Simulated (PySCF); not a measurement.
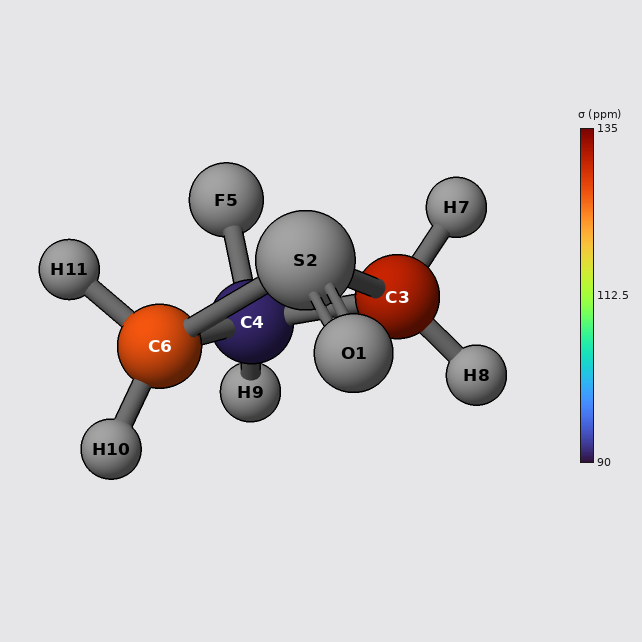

Atoms are coloured by their isotropic NMR shieldings (C only, the others grey). Geometry: a frame of a GFN2-xTB molecular-dynamics simulation, not a minimum. Method: GIAO PBE0/pcSseg-1 NMR shielding, non-relativistic, gas phase (PySCF 2.14.0).

List the isotropic NMR shieldings of the C atoms.

| atom | σ (ppm) |
| --- | --- |
| C3 | 130.8 |
| C4 | 91.5 |
| C6 | 126.4 |

Time and hardware: the PBE0/pcSseg-1 NMR shielding run behind this (11 atoms in its input) took 26 s of wall time on one thread (processor not recorded).
